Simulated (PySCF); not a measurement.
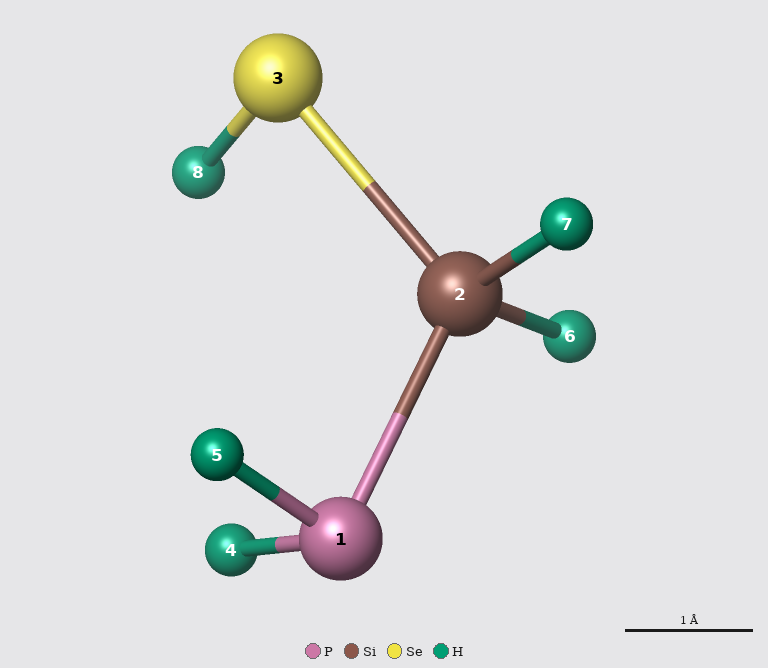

Atoms carry their numbers in the input. The geometry was computed by an optimisation with PBE0-D3(BJ)/def2-SVP. No frequency run is at hand to confirm it as a minimum.

List the bonds and their lengths.

```json
{"bond": "P1–Si2", "length (Å)": "2.263", "order": "single"}
{"bond": "P1–H4", "length (Å)": "1.430", "order": "single"}
{"bond": "P1–H5", "length (Å)": "1.429", "order": "single"}
{"bond": "Si2–Se3", "length (Å)": "2.287", "order": "single"}
{"bond": "Si2–H6", "length (Å)": "1.494", "order": "single"}
{"bond": "Si2–H7", "length (Å)": "1.492", "order": "single"}
{"bond": "Se3–H8", "length (Å)": "1.472", "order": "single"}
```

Cost: the PBE0-D3(BJ)/def2-SVP geometry optimisation behind this needed 26 s of wall time on one thread of Intel Xeon at 2.6 GHz. Shared host.
